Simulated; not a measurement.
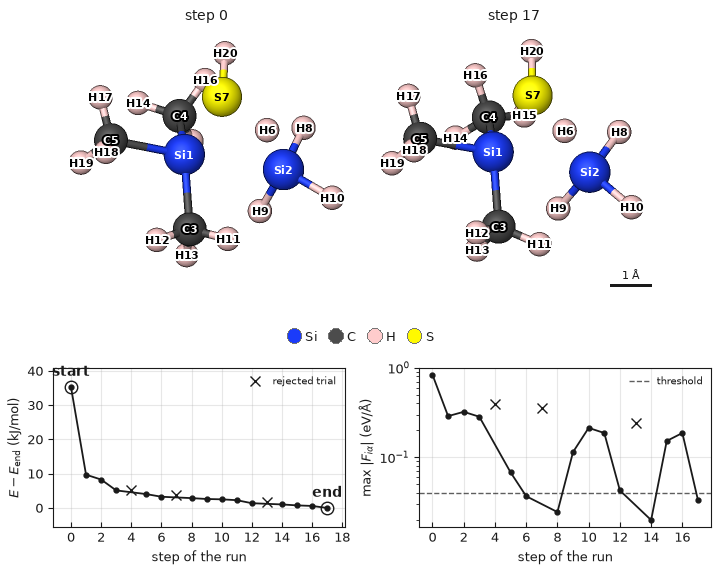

First and last geometry of a constrained relaxation of C$_{3}$H$_{14}$SSi$_{2}$, with the history of the run. A ball-and-stick model, seen at a tilt.

The reaction that was planned forms Si1–S7, Si2–H6 and breaks Si1–Si2, H6–S7 (atoms numbered from 1 in input order).

The calculation used RKS PBE0-D4/def2-SVP.

The input:
```yaml
crystal:
  periodic: [false, false, false]
  atoms:
    - {symbol: Si, position_ang: [-0.243500, -0.238600, -0.134700]}
    - {symbol: Si, position_ang: [1.696700, 1.046800, 1.035500]}
    - {symbol: C, position_ang: [1.079400, -1.609900, -0.324800]}
    - {symbol: C, position_ang: [-0.539100, 1.494100, -0.910800]}
    - {symbol: C, position_ang: [-1.743200, -1.156700, -0.963200]}
    - {symbol: H, position_ang: [0.267900, 0.299400, 1.980200]}
    - {symbol: S, position_ang: [-1.339200, -0.495800, 2.123900]}
    - {symbol: H, position_ang: [1.476900, 2.493900, 1.172000]}
    - {symbol: H, position_ang: [2.399400, 0.925900, -0.255700]}
    - {symbol: H, position_ang: [2.767600, 0.712500, 1.986300]}
    - {symbol: H, position_ang: [1.653200, -1.777000, 0.579500]}
    - {symbol: H, position_ang: [0.609600, -2.547400, -0.601800]}
    - {symbol: H, position_ang: [1.775200, -1.345700, -1.113500]}
    - {symbol: H, position_ang: [-1.324500, 1.434800, -1.657500]}
    - {symbol: H, position_ang: [0.351000, 1.872600, -1.398800]}
    - {symbol: H, position_ang: [-0.840800, 2.227800, -0.170600]}
    - {symbol: H, position_ang: [-2.674700, -0.605200, -0.853700]}
    - {symbol: H, position_ang: [-1.907100, -2.137900, -0.524000]}
    - {symbol: H, position_ang: [-1.583000, -1.304900, -2.030400]}
    - {symbol: H, position_ang: [-1.881600, 0.711200, 2.061800]}
basis:
  gaussian: {orbitals: def2-SVP}
hamiltonian: {xc: pbe0, dispersion: d4}
relax: {f_tol: 0.04, max_steps: 150, escape_saddle: false, constraints: [{distance: [0, 6]}, {distance: [1, 5]}, {distance: [0, 1]}, {distance: [5, 6]}]}
```

Launched with:
```bash
dft run in.yaml --threads 2 --pin off --events-out ev --progress --plain --max-ram 20480MiB --backend cpu
```

Question: What do the curves and the structures tell?

Answer: It converged. After 14 accepted moves (17 points after the start) the energy has fallen by 35.3 kJ/mol. The largest force component left free by the constraints goes from 0.83 to 0.033 eV/Å. The line search rejected the trial steps at points 4, 7, 13 of the run, counted from 0. The forces were under the threshold at step 6 (counted from 0), but the run went on from there. The largest moves after the best rigid fit, 0.95 Å, are those of H14 and H16. By element the largest moves are H 0.95 Å, S 0.11 Å, Si 0.10 Å, C 0.08 Å. Among the contacts that change: Si1–H6 2.241 → 1.901 Å, Si1–C5 1.944 → 1.910 Å, Si2–H10 1.471 → 1.502 Å, S7–H20 1.325 → 1.352 Å. Bond angles that change, for instance: Si1–C4–H15 111.8° → 120.8°, Si1–C4–H16 112.1° → 106.1°, C3–Si1–C4 135.4° → 130.2°. Among other motions, groups turn about Si1–C4 by about 55°, Si1–C3 by about 25°. The run took about 4 core-minutes on a shared host.

Hardware: 2 threads of AMD EPYC 7R13. The machine was shared, and the program was a development build.
